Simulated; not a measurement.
# C2H4AlNO: what the fields show

Input

```
crystal:
  periodic: [false, false, false]
  atoms:
    - {symbol: N, position_ang: [0.884534, 2.023223, 0.113432]}
    - {symbol: C, position_ang: [0.635908, 0.831002, -0.102054]}
    - {symbol: O, position_ang: [0.589396, -0.348458, 0.656578]}
    - {symbol: C, position_ang: [0.309432, -0.228854, -0.983231]}
    - {symbol: Al, position_ang: [-1.132274, -1.073309, 0.078681]}
    - {symbol: H, position_ang: [1.077842, 2.208940, 1.094878]}
    - {symbol: H, position_ang: [1.136939, -0.662256, -1.541805]}
    - {symbol: H, position_ang: [-1.093355, -2.650827, 0.121614]}
    - {symbol: H, position_ang: [-2.319920, -0.145760, 0.544807]}
basis:
  gaussian: {orbitals: def2-TZVPP}
hamiltonian: {xc: pbe0, dispersion: d4}
output: {orbitals: {seedname: orbitals}}
```

Command:

```sh
dft run in.yaml --threads 2 --pin off --events-out ev --progress --plain --max-ram 4352MiB
```

Geometry: PBE0-D4/def2-TZVP.

Level of theory: RKS PBE0-D4/def2-TZVPP.

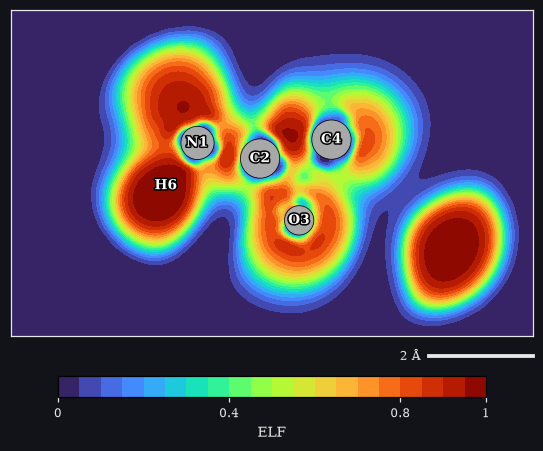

Figure 1. Electron localisation function on the plane of atoms O3, C2 and C4. Grey discs cover the atomic cores.

Question: What does the map show?

Answer: Atoms in the plane: N, C, O and H. C–N (1.24 Å): the ELF peaks at about 0.90 between the atoms; a short, multiple covalent bond. C–O (1.40 Å): the ELF peaks at about 0.85 between the atoms: a shared but strongly polarised pair. C–C (1.42 Å): the ELF peaks at about 0.90 between the atoms; localised, covalent bonding. N–H (1.02 Å): the ELF climbs to about 1 towards the hydrogen, as it does in any bond to H; an ordinary covalent bond to hydrogen. The ELF also peaks beside O3 and N1, away from the bonds: lone-pair regions.

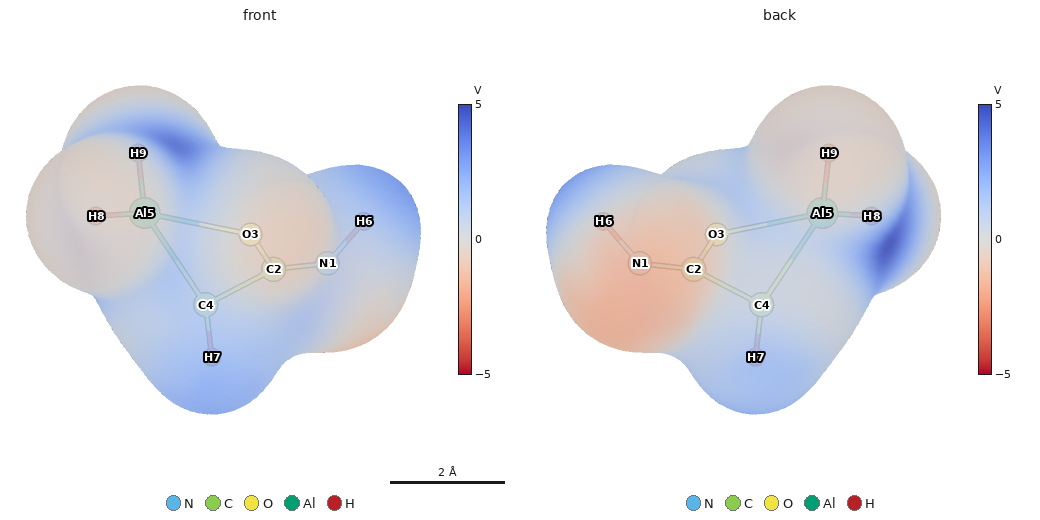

Figure 2. The molecular electrostatic potential painted on the density surface at 0.004 e/bohr³, seen from the front and from behind; the colour scale runs from red (negative) to blue (positive).

Question: Where is the surface potential most negative and most positive?

Answer: The most negative region (about −1.7 V) lies over N1, the most positive (about +4.4 V) over Al5. N1 is a likely acceptor of a hydrogen bond.

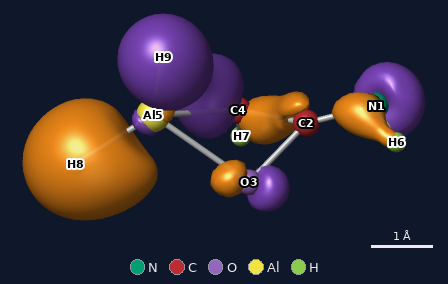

Figure 3. The HOMO−1 at ±0.15 Å⁻³ᐟ² (orange and purple are the two phases), seen from one side.

Question: Where does this orbital lie, and at what energy?

Answer: By Hirshfeld shares it lies mainly on Al5 (about 30 %), H8 (about 25 %), H9 (about 15 %), C4 (about 10 %) and N1 (about 10 %). Its energy is −8.52 eV.

Cost: the PBE0-D4/def2-TZVPP single point behind this (9 atoms in its input) took 3.8 s on 2 threads of Arm Neoverse V1. The host was shared, so the time is rough. The program was a development build.
